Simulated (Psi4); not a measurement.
**CH2BCl2F (SMILES FB(Cl)CCl): PBE/6-31G(d) (spherical functions)**

Aim: the vertical ionisation energy of CH2BCl2F at PBE/6-31G* (spherical functions), from 2 runs. 

The results are computed with Psi4 1.11.

## Step 1: The structure to begin with

CH2BCl2F has 7 atoms, charge 0, and is taken as a singlet. As SMILES, `FB(Cl)CCl`. The coordinates come from a PBE0-D4/def2-TZVP relaxation. This is one conformer, not always the lowest.

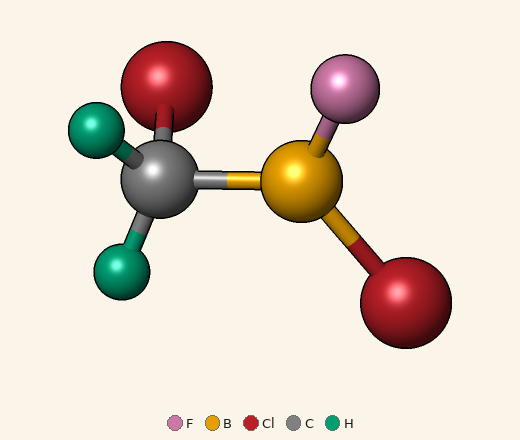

The structure, seen from a chosen angle (fluorine pink, boron amber, chlorine red, carbon grey, hydrogen teal).

## Step 2: The energy at PBE/6-31G(d) (spherical functions)

ch2bcl2f.xyz

```xyz
7
CH2BCl2F
F      1.449400    -0.768200     1.018700
B      0.354900    -0.746900     0.290100
Cl    -0.248500    -2.263700    -0.333500
C     -0.356700     0.616100    -0.021200
Cl     0.484700     1.203800    -1.493400
H     -0.209600     1.364300     0.756900
H     -1.413000     0.526600    -0.263300
```

ch2bcl2f.py

```python
import psi4

psi4.set_memory(2200000000)
psi4.set_num_threads(1)
psi4.set_output_file('output.dat', False)

with open('ch2bcl2f.xyz') as f:
    atoms = ''.join(f.readlines()[2:])
m = psi4.geometry('0 1\n' + atoms + 'symmetry c1')

psi4.set_options({
    'basis': '6-31G*',
    'puream': True,
    'e_convergence': 1e-09,
    'd_convergence': 1e-08,
    'scf_type': 'pk',
    'dft_radial_points': 99,
    'dft_spherical_points': 590,
})

e, wfn = psi4.energy("PBE", return_wfn=True)
psi4.oeprop(wfn, "MAYER_INDICES", "DIPOLE", "LOWDIN_CHARGES", title="PBE")
print(f'PBE energy: {e:.10f} Eh')
```

Command:

```console
$ python ch2bcl2f.py
```

output.dat, shortened:

```text
[...]
  Running in c1 symmetry.
[...]
  Nuclear repulsion =  251.699498113820709
[...]
  Multiplicity = 1
[...]
  Nalpha       = 28
  Nbeta        = 28
[...]
    Number of basis functions: 82
[...]
   @RKS iter   1: -1083.70302666360317   -3.49352e-02   7.49331e-03 ADIIS/DIIS
[...]
   @RKS iter  12: -1083.89268463224971   -4.09273e-12   4.56178e-09 DIIS
[...]
    Orbital Energies [Eh]
    ---------------------
    Doubly Occupied:
       1A   -100.668835     2A   -100.666997     3A    -24.301284
       4A     -9.946698     5A     -9.185970     6A     -9.181656
       7A     -7.008006     8A     -7.007763     9A     -7.002384
      10A     -6.999993    11A     -6.995462    12A     -6.994896
      13A     -6.612522    14A     -1.133068    15A     -0.798251
      16A     -0.775761    17A     -0.625179    18A     -0.505890
      19A     -0.446113    20A     -0.436060    21A     -0.421010
      22A     -0.400211    23A     -0.388097    24A     -0.336721
      25A     -0.312734    26A     -0.294532    27A     -0.269145
      28A     -0.260909
[...]
  @RKS Final Energy: -1083.89268463224971
   => Energetics <=
    Nuclear Repulsion Energy =            251.6994981138207095
    One-Electron Energy =               -1996.8493156537842879
    Two-Electron Energy =                 737.9666978649713656
    DFT Exchange-Correlation Energy =     -76.7095649572575553
    Empirical Dispersion Energy =           0.0000000000000000
    VV10 Nonlocal Energy =                  0.0000000000000000
    Total Energy =                      -1083.8926846322497113
[...]
 Multipole Moments:
 ------------------------------------------------------------------------------------
     Multipole            Electronic (a.u.)      Nuclear  (a.u.)        Total (a.u.)
 ------------------------------------------------------------------------------------
 L = 1.  Multiply by 2.5417464519 to convert [e a0] to [Debye]
 Dipole X            :          2.4564880           -2.8937503           -0.4372623
 Dipole Y            :         -3.1060583            3.3574661            0.2514077
 Dipole Z            :          0.2641006            0.2293251            0.4934257
 Magnitude           :                                                    0.7056012
[...]
```

Standard output:

```text
PBE energy: -1083.8926846322 Eh
```

Run time: 26 s. Hardware: 1 thread of Intel Xeon Platinum 8259CL at 2.50GHz (Skylake/Cascade Lake), shared host; peak memory 1 GiB.

## Step 3: The doublet cation, same level

ch2bcl2f.json

```json
{
 "schema_name": "qcschema_input",
 "schema_version": 1,
 "molecule": {
  "schema_name": "qcschema_molecule",
  "schema_version": 2,
  "symbols": ["F", "B", "Cl", "C", "Cl", "H", "H"],
  "geometry": [2.73896905, -1.45168761, 1.925064, 0.6706638, -1.41143644, 0.54820955, -0.46959694, -4.27777303, -0.63022366, -0.67406531, 1.16426027, -0.04006219, 0.91595025, 2.27485231, -2.82211699, -0.3960866, 2.57815335, 1.4303337, -2.67018301, 0.99512978, -0.49756489],
  "molecular_charge": 1,
  "molecular_multiplicity": 2,
  "fix_symmetry": "c1",
  "fix_com": true,
  "fix_orientation": true
 },
 "driver": "energy",
 "model": {
  "method": "pbe",
  "basis": "6-31G*"
 },
 "keywords": {
  "reference": "uks",
  "puream": true,
  "e_convergence": 1e-09,
  "d_convergence": 1e-08,
  "scf_type": "pk",
  "dft_radial_points": 99,
  "dft_spherical_points": 590,
  "maxiter": 100,
  "scf_properties": ["LOWDIN_CHARGES", "QUADRUPOLE", "MULLIKEN_CHARGES"]
 }
}
```

Command:

```console
$ psi4 --qcschema ch2bcl2f.json -n 1 --memory 2200MB
```

stdout, shortened:

```text
[...]
  Running in c1 symmetry.
[...]
  Nuclear repulsion =  251.699498220549827
[...]
  Multiplicity = 2
[...]
  Nalpha       = 28
  Nbeta        = 27
[...]
    Number of basis functions: 82
[...]
   @UKS iter   1: -1083.28668026266359    3.81411e-01   7.66429e-03 DIIS/ADIIS
[...]
   @UKS iter  18: -1083.51053198996397   -4.54747e-13   2.73792e-09 DIIS
[...]
   @S^2 Observed:                7.512128030E-01
[...]
  @UKS Final Energy: -1083.51053198996397
   => Energetics <=
    Nuclear Repulsion Energy =            251.6994982205498275
    One-Electron Energy =               -1983.2292843246336815
    Two-Electron Energy =                 724.3578637572124990
    DFT Exchange-Correlation Energy =     -76.3386096430926671
    Empirical Dispersion Energy =           0.0000000000000000
    VV10 Nonlocal Energy =                  0.0000000000000000
    Total Energy =                      -1083.5105319899639653
[...]
 Multipole Moments:
 ------------------------------------------------------------------------------------
     Multipole            Electronic (a.u.)      Nuclear  (a.u.)        Total (a.u.)
 ------------------------------------------------------------------------------------
 L = 1.  Multiply by 2.5417464519 to convert [e a0] to [Debye]
 Dipole X            :        -28.6919098           28.4813852           -0.2105245
 Dipole Y            :         43.6146061          -43.6131782            0.0014279
 Dipole Z            :         37.2824992          -37.9307716           -0.6482724
 Magnitude           :                                                    0.6816009
 L = 2.  Multiply by 1.3450342976 to convert [e a0^2] to [Debye ang]
 Quadrupole XX       :       -124.9586198           97.7907234          -27.1678964
 Quadrupole XY       :        -20.3811260           20.6669524            0.2858264
[...]
  Mulliken Charges: (a.u.)
   Center  Symbol    Alpha    Beta     Spin     Total
       1     F     4.55560  4.53339  0.02221 -0.08899
       2     B     2.31423  2.26881  0.04541  0.41696
       3    CL     8.53941  8.22914  0.31027  0.23145
       4     C     3.36223  3.24524  0.11699 -0.60747
       5    CL     8.54197  8.06814  0.47383  0.38989
       6     H     0.34535  0.31691  0.02844  0.33774
       7     H     0.34122  0.33837  0.00285  0.32041
   Total alpha = 28.00000, Total beta = 27.00000, Total charge =  1.00000
  Lowdin Charges: (a.u.)
[...]
```

The result, in JSON:

```text
{
 "driver": "energy",
 "model": {
  "method": "pbe",
  "basis": "6-31G*"
 },
 "success": true,
 "return_result": -1083.510531989964,
 "properties": {
  "calcinfo_nbasis": 82,
  "calcinfo_nmo": 82,
  "calcinfo_nalpha": 28,
  "calcinfo_nbeta": 27,
  "calcinfo_natom": 7,
  "nuclear_repulsion_energy": 251.69949822054983,
  "return_energy": -1083.510531989964,
  "scf_one_electron_energy": -1983.2292843246337,
  "scf_two_electron_energy": 724.3578637572125,
  "scf_xc_energy": -76.33860964309267,
  "scf_dipole_moment": [-0.21052451947350548, 0.0014278715547320076, -0.648272424034829],
  "scf_total_energy": -1083.510531989964,
  "scf_iterations": 18
 }
}
```

Run time: 47 s. Hardware: 1 thread of Intel Xeon Platinum 8259CL at 2.50GHz (Skylake/Cascade Lake), shared host; peak memory 1 GiB.

## Step 4: What came out

At PBE/6-31G* (spherical functions):

| quantity | value |
| --- | --- |
| singlet CH2BCl2F: total energy | -1083.89268 Eh |
| singlet CH2BCl2F: dipole moment | 1.79 D |
| singlet CH2BCl2F: HOMO energy | -7.10 eV |
| singlet CH2BCl2F: LUMO energy | -2.10 eV |
| singlet CH2BCl2F: HOMO–LUMO gap | 5.00 eV |
| doublet cation: total energy | -1083.51053 Eh |
| doublet cation: HOMO energy (highest over α and β) | -13.92 eV |
| doublet cation: LUMO energy (lowest over α and β) | -13.60 eV |
| doublet cation: ⟨S²⟩ | 0.751 |
| vertical ionisation energy (to the doublet cation) | 10.399 eV |

**Reading.** Removing an electron at fixed nuclei costs 10.40 eV (1003 kJ/mol). The negative HOMO energy of the first species, 7.10 eV, lies 3.30 eV below that difference.
